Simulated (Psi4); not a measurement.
# Single-point calculation, with input and output: CH7GaSi

System: CH7GaSi, SMILES [CH3][GaH][SiH3].
Method: B3LYP/def2-TZVP, RKS, dispersion D3(BJ) (Psi4 1.11).

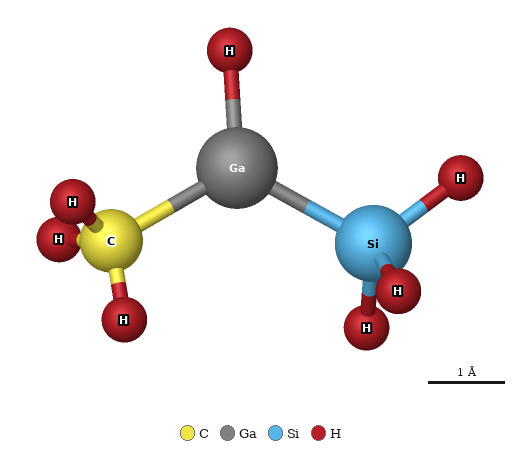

*The structure as given in the input (ball-and-stick view, seen at a tilt). Sticks mark near contacts.*

Input file (job.py)
```python
import psi4

psi4.set_memory('1600 MB')
psi4.set_num_threads(1)
psi4.core.set_output_file('psi4.out', False)

molecule = psi4.geometry("""
0 1
C     -2.05889441     1.96420401    -1.04046431
Ga     1.12491617     0.57563325     0.30596556
Si     1.48664754    -3.22254996     1.04067218
H     -3.57256503     0.57053099    -1.13721828
H     -1.72573569     2.70365384    -2.94304057
H     -2.68420478     3.55610930     0.11888267
H      3.38899704     2.45647767     0.78349935
H      1.00344457    -4.71713435    -1.30164335
H      4.01566801    -3.97012562     2.02144004
H     -0.43784954    -4.03475425     2.93531159
units bohr
symmetry c1
""")

psi4.set_options({
    'basis': 'def2-TZVP',
})

E = psi4.energy("b3lyp-d3bj2b", molecule=molecule)
print('E =', round(E, 9))
```

Run on 1 thread of Intel Xeon (Granite Rapids), 64 GiB of memory available, shared host.

Launch command:
```bash
python job.py
```

Output
```
=> Loading Basis Set <=

    Name: DEF2-TZVP
    Role: ORBITAL
    Keyword: BASIS

   => B3LYP-D3(BJ): Empirical Dispersion <=

        s6 =       1.000000
        s8 =       1.988900
        a1 =       0.398100
        a2 =       4.421100

         ---------------------------------------------------------
                                   SCF
                              RKS Reference
                        1 Threads,   1525 MiB Core
         ---------------------------------------------------------

  ==> Geometry <==

    Molecular point group: c1
    Full point group: C1

    Geometry (in Bohr), charge = 0, multiplicity = 1:

       Center              X                  Y                   Z               Mass
    ------------   -----------------  -----------------  -----------------  -----------------
         C           -2.873058478563     2.226135542262    -1.369887839628    12.000000000000
         GA           0.310752101437     0.837564782262    -0.023457969628    68.925573500000
         SI           0.672483471437    -2.960618427738     0.711248650372    27.976926534650
         H           -4.386729098563     0.832462522262    -1.466641809628     1.007825032230
         H           -2.539899758563     2.965585372262    -3.272464099628     1.007825032230
         H           -3.498368848563     3.818040832262    -0.210540859628     1.007825032230
         H            2.574832971437     2.718409202262     0.454075820372     1.007825032230
         H            0.189280501437    -4.455202817738    -1.631066879628     1.007825032230
         H            3.201503941437    -3.708194087738     1.692016510372     1.007825032230
         H           -1.252013608563    -3.772822717738     2.605888060372     1.007825032230

  Running in c1 symmetry.

  Rotational constants: A =      0.44450  B =      0.10926  C =      0.09196 [cm^-1]
  Rotational constants: A =  13325.76996  B =   3275.66778  C =   2756.89781 [MHz]
  Nuclear repulsion =  258.944254868614166

  Charge       = 0
  Multiplicity = 1
  Electrons    = 58
  Nalpha       = 29
  Nbeta        = 29

  ==> Algorithm <==

  SCF Algorithm Type is DF.
  DIIS enabled.
  MOM disabled.
  Fractional occupation disabled.
  Guess Type is SAD.
  Energy threshold   = 1.00e-06
  Density threshold  = 1.00e-06
  Integral threshold = 1.00e-12

  ==> Primary Basis <==

  Basis Set: DEF2-TZVP
    Blend: DEF2-TZVP
    Number of shells: 68
    Number of basis functions: 158
    Number of Cartesian functions: 175
    Spherical Harmonics?: true
    Max angular momentum: 3

  ==> DFT Potential <==

   => LibXC <=

    Version 7.1.2

   => Composite Functional: B3LYP-D3BJ2B <=

    B3LYP-d3bj2b Hyb-GGA Exchange-Correlation Functional

    Deriv               =              1
    GGA                 =           TRUE
    Meta                =          FALSE

    Exchange Hybrid     =           TRUE
    MP2 Hybrid          =          FALSE

   => Exchange Functionals <=

    0.0800   Slater exchange
    0.7200         Becke 88

   => Exact (HF) Exchange <=

    0.2000               HF

   => Correlation Functionals <=

    0.1900   Vosko, Wilk & Nusair (VWN5_RPA)
    0.8100   Lee, Yang & Parr

   => LibXC Density Thresholds  <==

    XC_HYB_GGA_XC_B3LYP:  1.00E-15

   => Molecular Quadrature <=

    Radial Scheme          =       TREUTLER
    Pruning Scheme         =           NONE
    Nuclear Scheme         =       TREUTLER

    Blocking Scheme        =         OCTREE
    BS radius alpha        =              1
    Pruning alpha          =              1
    Radial Points          =             75
    Spherical Points       =            302
    Total Points           =         216311
    Total Blocks           =           1660
    Max Points             =            255
    Max Functions          =            156
    Weights Tolerance      =       1.00E-15

   => Loading Basis Set <=

    Name: (DEF2-TZVP AUX)
    Role: JKFIT
    Keyword: DF_BASIS_SCF

  ==> Integral Setup <==

  DFHelper Memory: AOs need 0.116 GiB; user supplied 0.395 GiB.
  SCF_SUBTYPE=INCORE selected. In-core MEM_DF algorithm will be used.
  Using in-core AOs.

  ==> MemDFJK: Density-Fitted J/K Matrices <==

    J tasked:                   Yes
    K tasked:                   Yes
    wK tasked:                   No
    Memory [MiB]:               404
    Algorithm:                 Core
    Schwarz Cutoff:           1E-12
    Mask sparsity (%):       2.8521
    Fitting Condition:        1E-10

   => Auxiliary Basis Set <=

  Basis Set: (DEF2-TZVP AUX)
    Blend: DEF2-UNIVERSAL-JKFIT
    Number of shells: 165
    Number of basis functions: 595
    Number of Cartesian functions: 755
    Spherical Harmonics?: true
    Max angular momentum: 5

  Cached 100.0% of DFT collocation blocks in 0.722 [GiB].

  Minimum eigenvalue in the overlap matrix is 9.8188312654E-04.
  Reciprocal condition number of the overlap matrix is 1.4013799463E-04.
    Using symmetric orthogonalization.

  ==> Pre-Iterations <==

  SCF Guess: Superposition of Atomic Densities via on-the-fly atomic UHF (no occupation information).

   -------------------------
    Irrep   Nso     Nmo
   -------------------------
     A        158     158
   -------------------------
    Total     158     158
   -------------------------

  ==> Iterations <==

                           Total Energy        Delta E     RMS |[F,P]|

   @DF-RKS iter SAD: -2253.36599758089687   -2.25337e+03   0.00000e+00
   @DF-RKS iter   1: -2254.39864974138573   -1.03265e+00   2.16916e-02 DIIS/ADIIS
   @DF-RKS iter   2: -2195.40633536242558    5.89923e+01   6.33868e-02 DIIS/ADIIS
   @DF-RKS iter   3: -2256.42946680549267   -6.10231e+01   7.02215e-03 DIIS/ADIIS
   @DF-RKS iter   4: -2256.64215824301345   -2.12691e-01   2.45288e-03 DIIS/ADIIS
   @DF-RKS iter   5: -2256.72238157209631   -8.02233e-02   7.64888e-04 DIIS/ADIIS
   @DF-RKS iter   6: -2256.73002866530487   -7.64709e-03   1.97208e-04 DIIS/ADIIS
   @DF-RKS iter   7: -2256.73054349850827   -5.14833e-04   4.13661e-05 DIIS
   @DF-RKS iter   8: -2256.73055502511079   -1.15266e-05   5.17436e-06 DIIS
   @DF-RKS iter   9: -2256.73055542121847   -3.96108e-07   1.08610e-06 DIIS
   @DF-RKS iter  10: -2256.73055544204180   -2.08233e-08   1.65033e-07 DIIS
  Energy and wave function converged.

  ==> Post-Iterations <==

   Electrons on quadrature grid:
      Ntotal   =   57.9999973194 ; deviation = -2.681e-06

    Orbital Energies [Eh]
    ---------------------

    Doubly Occupied:

       1A   -372.550402     2A    -66.087404     3A    -45.918449
       4A    -40.672314     5A    -40.668182     6A    -40.667601
       7A    -10.152646     8A     -5.494385     9A     -5.258248
      10A     -3.784044    11A     -3.774753    12A     -3.771485
      13A     -3.615499    14A     -3.615468    15A     -3.615166
      16A     -0.838498    17A     -0.833865    18A     -0.830396
      19A     -0.829121    20A     -0.828116    21A     -0.681381
      22A     -0.555040    23A     -0.424138    24A     -0.401100
      25A     -0.398378    26A     -0.355304    27A     -0.354152
      28A     -0.287229    29A     -0.270638

    Virtual:

      30A     -0.081122    31A      0.010395    32A      0.025681
      33A      0.045728    34A      0.053571    35A      0.055639
      36A      0.097493    37A      0.099135    38A      0.106923
      39A      0.124642    40A      0.140397    41A      0.149971
      42A      0.158857    43A      0.168714    44A      0.174397
      45A      0.216039    46A      0.231912    47A      0.246158
      48A      0.251028    49A      0.254152    50A      0.267779
      51A      0.302658    52A      0.314550    53A      0.322324
      54A      0.331604    55A      0.364229    56A      0.378844
      57A      0.411749    58A      0.416879    59A      0.427511
      60A      0.454220    61A      0.466168    62A      0.471673
      63A      0.501760    64A      0.537243    65A      0.567513
      66A      0.616354    67A      0.632233    68A      0.688567
      69A      0.743865    70A      0.763026    71A      0.811092
      72A      0.818116    73A      0.836766    74A      0.847737
      75A      0.863787    76A      0.906960    77A      0.915046
      78A      0.954361    79A      0.965598    80A      0.993005
      81A      1.012222    82A      1.025368    83A      1.063206
      84A      1.068554    85A      1.074884    86A      1.099839
      87A      1.120910    88A      1.129617    89A      1.160962
      90A      1.214015    91A      1.240789    92A      1.263243
      93A      1.294405    94A      1.329074    95A      1.357915
      96A      1.426974    97A      1.462347    98A      1.497118
      99A      1.523532   100A      1.564879   101A      1.573093
     102A      1.574748   103A      1.618882   104A      1.723825
     105A      1.812611   106A      1.823790   107A      1.885281
     108A      1.889113   109A      1.892030   110A      1.896463
     111A      1.934132   112A      1.987568   113A      2.004012
     114A      2.047379   115A      2.073758   116A      2.102280
     117A      2.161567   118A      2.236029   119A      2.244891
     120A      2.294300   121A      2.316199   122A      2.332506
     123A      2.348677   124A      2.352137   125A      2.378708
     126A      2.420373   127A      2.469841   128A      2.472191
     129A      2.500508   130A      2.568211   131A      2.578561
     132A      2.645094   133A      2.662898   134A      2.779150
     135A      2.840699   136A      2.862186   137A      2.893250
     138A      3.098571   139A      3.166886   140A      3.265625
     141A      3.276919   142A      3.333544   143A      3.368710
     144A      3.375792   145A      3.559000   146A      3.577641
     147A      3.594159   148A      3.822066   149A      4.150053
     150A      4.224700   151A      4.238596   152A      4.369622
     153A      5.508941   154A      6.155921   155A      6.209823
     156A      6.383442   157A     10.936713   158A     22.184649

    Final Occupation by Irrep:
              A
    DOCC [    29 ]
    NA   [    29 ]
    NB   [    29 ]

  @DF-RKS Final Energy: -2256.73055544204180

   => Energetics <=

    Nuclear Repulsion Energy =            258.9442548686141663
    One-Electron Energy =               -3657.0493727100592878
    Two-Electron Energy =                1225.2464960504203191
    DFT Exchange-Correlation Energy =     -83.8597472871136915
    Empirical Dispersion Energy =          -0.0121863639027182
    VV10 Nonlocal Energy =                  0.0000000000000000
    Total Energy =                      -2256.7305554420413500

Computation Completed

Properties will be evaluated at   0.000000,   0.000000,   0.000000 [a0]

Properties computed using the SCF density matrix

 Multipole Moments:

 ------------------------------------------------------------------------------------
     Multipole            Electronic (a.u.)      Nuclear  (a.u.)        Total (a.u.)
 ------------------------------------------------------------------------------------

 L = 1.  Multiply by 2.5417464519 to convert [e a0] to [Debye]
 Dipole X            :          3.7041093           -3.9016610           -0.1975517
 Dipole Y            :          3.7899286           -3.7290582            0.0608705
 Dipole Z            :          0.7379873           -0.8177762           -0.0797889
 Magnitude           :                                                    0.2215811

 ------------------------------------------------------------------------------------

	total time  =         11 seconds =       0.18 minutes
```

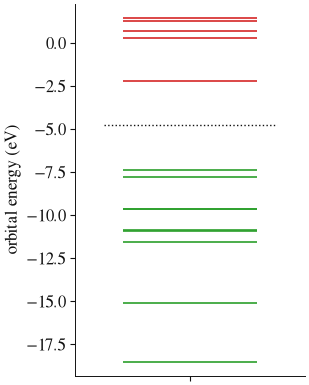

*Orbital energies near the frontier; the dotted line parts filled from empty levels, and levels within 0.02 eV of each other stand side by side.*

Highest filled −7.36 eV, lowest empty −2.21 eV, 5.15 eV apart.

Key numbers

```json
{"quantity": "outcome", "value": "converged"}
{"quantity": "total energy", "value": "−2256.730555 hartree"}
{"quantity": "dispersion energy", "value": "−0.012186 hartree"}
{"quantity": "basis functions", "value": "158"}
{"quantity": "HOMO", "value": "−7.36 eV"}
{"quantity": "LUMO", "value": "−2.21 eV"}
{"quantity": "dipole moment", "value": "0.56 D"}
{"quantity": "wall time", "value": "12 s"}
{"quantity": "peak memory", "value": "1.1 GiB"}
```
